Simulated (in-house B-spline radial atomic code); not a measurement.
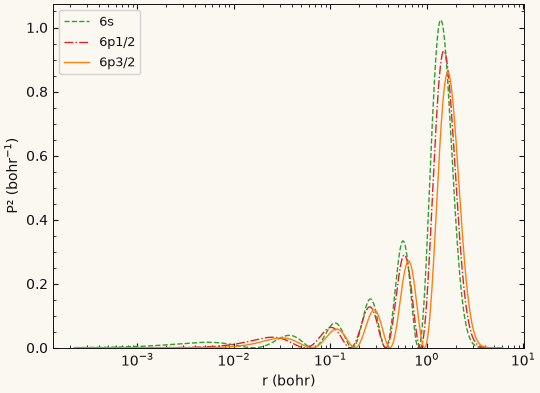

The Th⁷⁺ ion in the configuration [Xe] 4f14 5d10 6s2 6p3 (6p1/2: 2, 6p3/2: 1). Computed with an in-house B-spline radial code: Dirac-Hartree-Fock, average of configuration, Fermi nucleus, basis-set limit.

The plot shows the radial probability densities P² (large components) of 6p3/2, 6p1/2 and 6s.

Question: Read the plot.

Answer: 6s: outer maximum at 1.39 bohr, ⟨r⟩ = 1.48 bohr, 5 nodes, eigenvalue −124.7 eV; 6p1/2: outer maximum at 1.50 bohr, ⟨r⟩ = 1.60 bohr, 4 nodes, eigenvalue −104.8 eV; 6p3/2: outer maximum at 1.65 bohr, ⟨r⟩ = 1.75 bohr, 4 nodes, eigenvalue −95.1 eV.

Cost: the run behind this took 1.4 s on one thread (processor not recorded).
